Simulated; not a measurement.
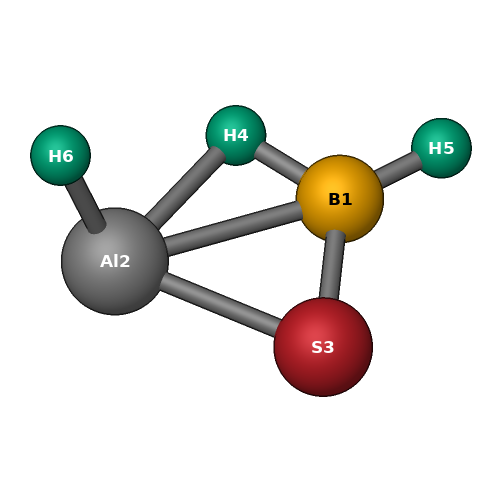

The questions are on Mulliken charges. Charge 0, doublet. Computed geometry: PBE0-D4/def2-TZVP optimisation. No frequency run is at hand to confirm it as a minimum. Properties computed with UKS PBE0-D4/def2-TZVP.

Which atom carries the highest charge (most positive or least negative)?

Answer. Al2 (0.12 e).

And the lowest?

Answer. S3 (−0.17 e).

Give the Mulliken charges atom by atom.

```tsv
atom	value (e)
B1	0.01
Al2	0.12
S3	−0.17
H4	0.06
H5	0.07
H6	−0.08
```

Mulliken values depend strongly on the basis set and can even reverse the polarity of a bond.

Run time: the PBE0-D4/def2-TZVP run behind this (6 atoms in its input) took 24 s on 2 threads of Arm Neoverse V2. The host was shared, so the time is rough. The program was a development build.
